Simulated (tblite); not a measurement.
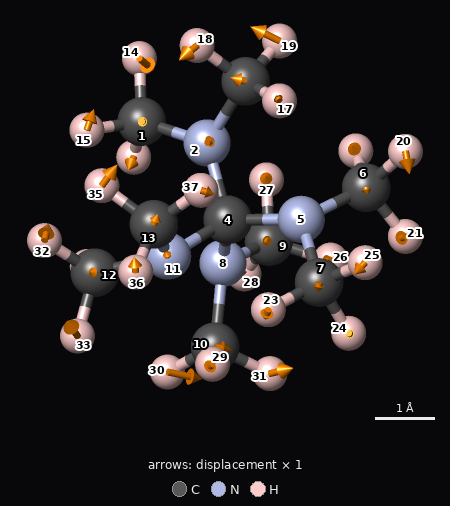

A relaxation of C9H24N4. The starting structure is drawn; orange arrows show the displacements, at their true length. The two geometries are superimposed by the best rigid fit.

A ball-and-stick model, seen at a tilt.

Method: GFN2-xTB geometry optimisation, gas phase in tblite. 

Question: Which element moves most?

Answer: Hydrogen: up to 0.69 Å, against 0.31 Å for carbon.

Question: What happened in the run?

Answer: Over 80 geometry steps the energy falls by 38.3 kcal/mol. An H atom moves most after the best rigid fit: 0.69 Å. By element the largest moves are H 0.69 Å, C 0.31 Å, N 0.20 Å. Among the contacts that change: C–N 1.397 → 1.465 Å, C–N 1.394 → 1.448 Å, C–H 1.145 → 1.094 Å, C–H 1.135 → 1.084 Å. Bond angles that change, for instance: N–C–H 119.9° → 110.4°, N–C–H 118.8° → 110.3°, C–N–C 124.5° → 116.5°. Among other motions, groups turn about C–N by about 25°, C–N by about 25°. Cost: 1.1 s on 2 threads of Intel(R) Xeon(R) Platinum 8488C, with other jobs on the host.
